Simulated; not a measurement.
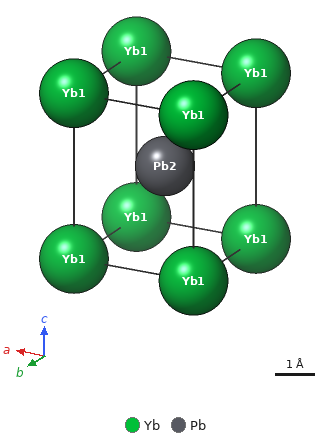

**Figure 1.** The structure (spheres-only view of the cell of the calculation, seen at an oblique angle; atoms are numbered from 1 in the order of the input). An atom can appear more than once, as a periodic image.

YbPb: single-point calculation

- system: YbPb (P4/mmm, 2 atoms in the cell)
- method: DFT, r2SCAN, plane waves, PAW, spin-orbit coupling

The structure was built on a prototype by a generator; it need not be a known phase. Figures and captions count atoms from 1; the log counts them from 0 in places.

### The program's output
```
Engine: dft, aarch64-unknown-linux-gnu
Pseudopotentials: kind: paw_fr
Pseudopotential: Yb, paw_fr, valence charge 24, recommended cutoff 500 eV (meta_gga), Yb.paw#standard-fr
Pseudopotential: Pb, paw_fr, valence charge 14, recommended cutoff 500 eV (meta_gga), Pb.paw#standard-fr
Functional definition: r2SCAN
  parameter k0 = 0.174
  parameter k1 = 0.065
  parameter a1 = 4.9479
  exchange = r2scan_x(k0 = k0, k1 = k1, a1 = a1)
  correlation = r2scan_c
non-collinear run that drives no moment, with spin-orbit: no starting moment large enough to seed its density (crystal.atoms[].spin), no starting occupations that ask for one, no magnetisation constraint and no magnetic field, so the semilocal B_xc is pinned to zero
Crystal: 2 atoms, lattice volume = 57.442 Å³
Basis set: ecut = 500 eV, 1481 PW (Γ), exchange–correlation on 108×108×144 points (64 copies of the dense FFT grid, shifted against one another)
Bands: 46, of which v1, the nominal top of the filled ones, is band 38 counted from 1 (37 counted from 0)
Symmetry: 16 space group operations + 16 with time reversal
Magnetic group: BNS 123.340 (UNI 1000), of the structure as read, at distance tolerance 3.9e-5 Å
k-points: 60 of 384
Projection manifold: j_resolved (fully-relativistic pseudo-atomic orbitals)
Non-local potential: Yb, projectors of the file, l = 0: 3, l = 1: 4, l = 2: 4, l = 3: 6
Non-local potential: Pb, projectors of the file, l = 0: 2, l = 1: 4, l = 2: 4, l = 3: 4
PAW form: soft (Blöchl's): semilocal exchange-correlation on the pseudo side does not see the compensation charge
PAW frozen core: Yb, regenerated for the run's functional (the file was generated under x = pbe(κ = 0.804, μ = 0.2195149727645171), c = pbe(β = 0.06672455060314922))
PAW frozen core: Pb, regenerated for the run's functional (the file was generated under x = pbe(κ = 0.804, μ = 0.2195149727645171), c = pbe(β = 0.06672455060314922))
PAW one-centre angular grid: Yb, 2702 points (default); XC on 224 Gauss nodes
PAW one-centre angular grid: Pb, 590 points (default); XC on 303 of its mesh's 2897 points in the sphere
Initial density: superposition of atomic densities (chi_scale 0.1, normalization cell)
Initial wavefunctions: pseudopotential atomic-orbital guess
Functional: x = r2scan, c = r2scan; τ floored in thin density (d = 2e-4 eV/Å³)
iter 1 solved again at ethr=1.62e-3 eV; its pass at ethr=3.10e-3 eV (dr2=6.16e-1 eV) is discarded
SCF iter   1: F=—  HF=-25670.572718 eV  |F-HF|=—  |Δ(HF+E_count)|=         —  Δρ=3.71e-2  dr2=6.11e-1  dr2_τ=1.83e-3  dr2_m=0.00e0 (ungated)  ethr=1.62e-3  |M|=0.00e0 ∫|m|=0.00e0 μB  |m|>n=0.0e0 m-floor=0.0e0 τ_xc=0.0e0  β_m=0.30  ⟨swp⟩=1.0  Hψ=8503  notcnv=0
preconditioner: auto → Kerker (q_TF=auto, 2.547 Å⁻¹)  [metal: Δε(μ)=0.026 eV  Ē_g=12.712 eV  σ=0.200 eV  W_gap=0.11  n_scr=18 (ndim 8)  ℏωp=29.4 eV  f_vac=0.000  D(μ)=5.47/eV (n_scr^D=66)]
spin=Noncollinear: Kerker preconditioning applied to the charge; magnetization (m_x, m_y, m_z) channels mix plain (no charge-response kernel on spin).
SCF iter   2: F=—  HF=-25671.191930 eV  |F-HF|=—  |Δ(HF+E_count)|=   6.19e-1  S|Δr|=    0.00e0  Δρ=1.50e-1  dr2=1.21e1  dr2_τ=5.10e-3  dr2_m=0.00e0 (ungated)  ethr=1.61e-3  |M|=0.00e0 ∫|m|=0.00e0 μB  |m|>n=0.0e0 m-floor=0.0e0 τ_xc=0.0e0  β_m=0.13  ⟨swp⟩=3.2  Hψ=3000  notcnv=0  recentre
SCF iter   3: F=—  HF=-25670.623521 eV  |F-HF|=—  |Δ(HF+E_count)|=   5.68e-1  S|Δr|=    0.00e0  Δρ=2.42e-2  dr2=2.58e-1  dr2_τ=1.45e-3  dr2_m=0.00e0 (ungated)  ethr=1.61e-3  |M|=0.00e0 ∫|m|=0.00e0 μB  |m|>n=0.0e0 m-floor=0.0e0 τ_xc=0.0e0  β_m=0.09  ⟨swp⟩=3.0  Hψ=2433  notcnv=0  defer=80
SCF iter   4: F=—  HF=-25670.627464 eV  |F-HF|=—  |Δ(HF+E_count)|=   3.94e-3  S|Δr|=    0.00e0  Δρ=1.42e-2  dr2=1.31e-1  dr2_τ=1.44e-3  dr2_m=0.00e0 (ungated)  ethr=6.80e-4  |M|=0.00e0 ∫|m|=0.00e0 μB  |m|>n=0.0e0 m-floor=0.0e0 τ_xc=0.0e0  β_m=0.19  ⟨swp⟩=2.0  Hψ=2061  notcnv=0  defer=72
SCF iter   5: F=—  HF=-25670.660782 eV  |F-HF|=—  |Δ(HF+E_count)|=   3.33e-2  S|Δr|=    0.00e0  Δρ=9.66e-3  dr2=4.31e-2  dr2_τ=1.02e-3  dr2_m=0.00e0 (ungated)  ethr=3.44e-4  |M|=0.00e0 ∫|m|=0.00e0 μB  |m|>n=0.0e0 m-floor=0.0e0 τ_xc=0.0e0  β_m=0.25  ⟨swp⟩=1.2  Hψ=1327  notcnv=0  defer=72
SCF iter   6: F=—  HF=-25670.665430 eV  |F-HF|=—  |Δ(HF+E_count)|=   4.65e-3  S|Δr|=    0.00e0  Δρ=9.48e-3  dr2=4.23e-2  dr2_τ=4.70e-5  dr2_m=0.00e0 (ungated)  ethr=1.13e-4  |M|=0.00e0 ∫|m|=0.00e0 μB  |m|>n=0.0e0 m-floor=0.0e0 τ_xc=0.0e0  β_m=0.48  ⟨swp⟩=2.0  Hψ=2590  notcnv=0  defer=82
SCF iter   7: F=—  HF=-25670.668319 eV  |F-HF|=—  |Δ(HF+E_count)|=   2.89e-3  S|Δr|=    0.00e0  Δρ=1.04e-2  dr2=5.37e-2  dr2_τ=1.20e-5  dr2_m=0.00e0 (ungated)  ethr=1.11e-4  |M|=0.00e0 ∫|m|=0.00e0 μB  |m|>n=0.0e0 m-floor=0.0e0 τ_xc=0.0e0  β_m=0.44  ⟨swp⟩=1.1  Hψ=1557  notcnv=0  defer=124
SCF iter   8: F=—  HF=-25670.667048 eV  |F-HF|=—  |Δ(HF+E_count)|=   1.27e-3  S|Δr|=    0.00e0  Δρ=6.03e-3  dr2=2.01e-2  dr2_τ=7.04e-6  dr2_m=0.00e0 (ungated)  ethr=1.11e-4  |M|=0.00e0 ∫|m|=0.00e0 μB  |m|>n=0.0e0 m-floor=0.0e0 τ_xc=0.0e0  β_m=0.33  ⟨swp⟩=1.0  Hψ=1315  notcnv=0  defer=124
SCF iter   9: F=—  HF=-25670.665744 eV  |F-HF|=—  |Δ(HF+E_count)|=   1.30e-3  S|Δr|=    0.00e0  Δρ=6.94e-4  dr2=3.99e-4  dr2_τ=7.34e-7  dr2_m=0.00e0 (ungated)  ethr=5.29e-5  |M|=0.00e0 ∫|m|=0.00e0 μB  |m|>n=0.0e0 m-floor=0.0e0 τ_xc=0.0e0  β_m=0.66  ⟨swp⟩=1.1  Hψ=1330  notcnv=0  defer=128
SCF iter  10: F=—  HF=-25670.665837 eV  |F-HF|=—  |Δ(HF+E_count)|=   9.34e-5  S|Δr|=    0.00e0  Δρ=4.35e-4  dr2=1.59e-4  dr2_τ=7.02e-7  dr2_m=0.00e0 (ungated)  ethr=1.05e-6  |M|=0.00e0 ∫|m|=0.00e0 μB  |m|>n=0.0e0 m-floor=0.0e0 τ_xc=0.0e0  β_m=0.83  ⟨swp⟩=2.0  Hψ=2356  notcnv=0  defer=128
SCF iter  11: F=—  HF=-25670.665909 eV  |F-HF|=—  |Δ(HF+E_count)|=   7.19e-5  S|Δr|=    0.00e0  Δρ=6.36e-4  dr2=2.34e-4  dr2_τ=6.64e-7  dr2_m=0.00e0 (ungated)  ethr=4.18e-7  |M|=0.00e0 ∫|m|=0.00e0 μB  |m|>n=0.0e0 m-floor=0.0e0 τ_xc=0.0e0  β_m=0.65  ⟨swp⟩=2.0  Hψ=2238  notcnv=0  defer=128  recentre
SCF iter  12: F=—  HF=-25670.665893 eV  |F-HF|=—  |Δ(HF+E_count)|=   1.64e-5  S|Δr|=    0.00e0  Δρ=1.55e-4  dr2=1.53e-5  dr2_τ=1.49e-8  dr2_m=0.00e0 (ungated)  ethr=4.18e-7  |M|=0.00e0 ∫|m|=0.00e0 μB  |m|>n=0.0e0 m-floor=0.0e0 τ_xc=0.0e0  β_m=0.82  ⟨swp⟩=2.0  Hψ=1763  notcnv=0  defer=128
SCF iter  13: F=—  HF=-25670.665895 eV  |F-HF|=—  |Δ(HF+E_count)|=   1.98e-6  S|Δr|=    0.00e0  Δρ=4.18e-5  dr2=1.36e-6  dr2_τ=5.69e-9  dr2_m=0.00e0 (ungated)  ethr=4.02e-8  |M|=0.00e0 ∫|m|=0.00e0 μB  |m|>n=0.0e0 m-floor=0.0e0 τ_xc=0.0e0  β_m=0.91  ⟨swp⟩=2.1  Hψ=1771  notcnv=0  defer=128
SCF iter  14: F=—  HF=-25670.665895 eV  |F-HF|=—  |Δ(HF+E_count)|=   5.19e-7  S|Δr|=    0.00e0  Δρ=4.34e-5  dr2=1.05e-6  dr2_τ=2.32e-9  dr2_m=0.00e0 (ungated)  ethr=3.58e-9  |M|=0.00e0 ∫|m|=0.00e0 μB  |m|>n=0.0e0 m-floor=0.0e0 τ_xc=0.0e0  β_m=0.96  ⟨swp⟩=2.1  Hψ=2404  notcnv=0  defer=128
SCF iter  15: F=—  HF=-25670.665895 eV  |F-HF|=—  |Δ(HF+E_count)|=   8.49e-9  S|Δr|=    0.00e0  Δρ=1.83e-5  dr2=1.32e-7  dr2_τ=1.28e-10  dr2_m=0.00e0 (ungated)  ethr=2.75e-9  |M|=0.00e0 ∫|m|=0.00e0 μB  |m|>n=0.0e0 m-floor=0.0e0 τ_xc=0.0e0  β_m=0.85  ⟨swp⟩=2.2  Hψ=2062  notcnv=0  defer=128
SCF iter  16: F=—  HF=-25670.665895 eV  |F-HF|=—  |Δ(HF+E_count)|=   1.29e-8  S|Δr|=    0.00e0  Δρ=1.64e-5  dr2=4.40e-8  dr2_τ=7.05e-11  dr2_m=0.00e0 (ungated)  ethr=2.63e-10  |M|=0.00e0 ∫|m|=0.00e0 μB  |m|>n=0.0e0 m-floor=0.0e0 τ_xc=0.0e0  β_m=0.59  ⟨swp⟩=5.0  Hψ=6097  notcnv=0
SCF iter  17: F=-25670.665895 eV  HF=-25670.665895 eV  |F-HF|=2.78e-9  |Δ(HF+E_count)|=   2.64e-8  S|Δr|=    0.00e0  Δρ=2.81e-6  dr2=3.49e-9  dr2_τ=3.61e-11  dr2_m=0.00e0 (ungated)  ethr=1.16e-10  |M|=0.00e0 ∫|m|=0.00e0 μB  |m|>n=0.0e0 m-floor=0.0e0 τ_xc=0.0e0  ⟨swp⟩=4.2  Hψ=4884  notcnv=0
SCF 1 converged in 17 iterations: F = -25670.665895 eV  dr2 = 3.49e-9
  greatest PAW one-centre occupation: 0.996 electrons in one spin orbital (limit 2), on the Yb atom at site 0 (counted from 0), in its partial waves of l = 0
```

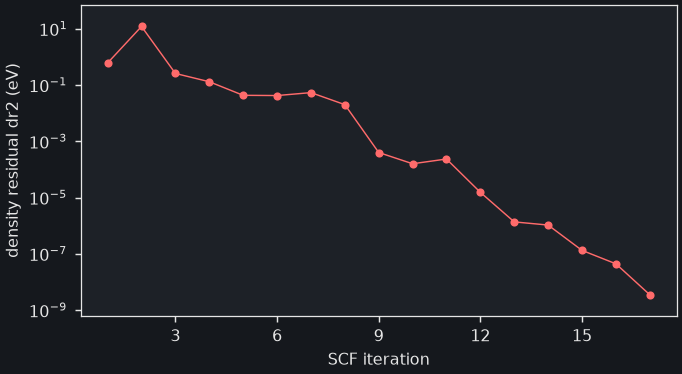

**Figure 2.** Convergence of the self-consistent field: density residual dr2 against the SCF iteration. The residual comes down, with one marked jump up, by a factor of about 20, at step 2.

```
SCF converged after 17 iterations
Stability not checked: this state was not tested for a lower state beside it, because cold or Methfessel-Paxton smearing, or corrected tetrahedra, fill the levels in a way that the test cannot read (fill_not_monotonic; see scf.lower_state_search)
Magnetization: |M| = 0.0000 μB,  M = (+0.0000, +0.0000, +0.0000) μB
Absolute magnetization: 0.0000 μB (∫|m|)
  site 0: m = (+0.0000, +0.0000, +0.0000) μB, |m| = 0.0000 μB  (R = 1.40 Å)
  site 1: m = (+0.0000, +0.0000, +0.0000) μB, |m| = 0.0000 μB  (R = 1.40 Å)
Free energy (F): -25670.665895 eV
Harris-Foulkes:  -25670.665895 eV  (|F-HF|=2.78e-9)
Internal energy: -25670.719223 eV  (E = F + TS)
E sigma→0 (E₀):  -25670.679227 eV
Entropy (-TS):   0.053328 eV (26.664 meV/atom)
Fermi energy:    12.773891 eV
Step filling:    the computed levels leave a gap of 0.0047 eV = 0.0 smearing widths at the electron count; against every level under it full and every level over it empty, smearing changes F+E_penalty+E_count by +36.970 meV and its σ→0 estimate by +23.638 meV
--- Per-component energies (eV) ---
  E_band       = 14.407513
  E_kinetic    = 648.383176
  E_local      = -7098.709101  (includes V_loc(G=0)·N_el)
  E_nonlocal   = 893.841815
  E_hartree    = 3075.015464
  E_xc         = -368.538259
  E_vxc        = -374.538414  (∫ρ·V_xc dr)
  E_paw        = -17743.841487  (= ΣΔE_a)
  E_vpaw       = -229.598877  (= ΣTr[D̂ρ^β])
  E_aug_tail   = 0.000020  (compensation charges beyond the density's cutoff)
  E_vtau       = 24.994410  (kinetic-family band-sum trace: ∫τ·v_τ [+ j·A + Jᵃ·Aᵃ] dr)
  E_ewald      = -5078.652467
  E_core_change = 1.781614  (= ΣΔE_core)
  E_smearing   = 0.053328  (= −TS)
  E_closure    = 0.000000  (closes the sum)
  Σ components = -25670.665895   (vs F -25670.665895, Δ=0.00e0)
--- Forces (eV/Å), atoms counted from 1 ---
  atom   1  Yb     0.00000000     0.00000000     0.00000000
  atom   2  Pb    -0.00000000    -0.00000000     0.00000000
  max |Σ_I F_I| component: 8.28e-29 eV/Å
--- Stress (GPa, compression-positive) ---
       -0.452734       0.000000       0.000000
        0.000000      -0.452734       0.000000
        0.000000       0.000000      -3.507618
  P = ⅓ Tr σ = -1.4710 GPa (-14.710 kbar)
```

This output came from the following input.

### Input
```yaml
crystal:
  lattice:
    - [3.5256565426, 0.0, 0.0]
    - [0.0, 3.5256565426, 0.0]
    - [0.0, 0.0, 4.6211283969]
  atoms:
    - { symbol: Yb, position: [0.0, 0.0, 0.0] }
    - { symbol: Pb, position: [0.5, 0.5, 0.5] }
basis:
  ecutwfc: 500
  ecutrho_ratio: 4
kpoints:
  mp_grid: { grid: [8, 8, 6] }
hamiltonian:
  xc: r2scan
scf:
  occupations: { method: methfessel_paxton, width: 0.2 }
output:
  forces: true
  stress: true
magnetization:
  noncollinear: true
  spin_orbit: true
```

Command:
```bash
dft run input.yaml --threads 4 --pin off --max-ram 9216MiB --backend cpu --events-out ev --progress --plain --runs-dir out
```

### Summary

| quantity | value |
| --- | --- |
| outcome | converged |
| space group (tolerance 0.01 Å) | P4/mmm (123) |
| electrons treated | 38 |
| free energy | −25670.6659 eV |
| Fermi energy | 12.774 eV |
| net moment of the cell | 0.00 μB |
| integrated absolute moment | 0.00 μB |
| pressure | −1.47 GPa |
| largest force (length of the vector) | under 0.001 eV/Å |
| hardware | 4 threads of Arm Neoverse V1, 24 GiB of memory available, shared host |
| wall time | 30 s (CPU time 2 min) |
| peak memory | 0.94 GiB |

Settings chosen away from the usual ones: scf.occupations.method = "methfessel_paxton", scf.occupations.width = 0.2. These settings are looser than, or depart from, a standard set-up, so the numbers are not reference values for this system.
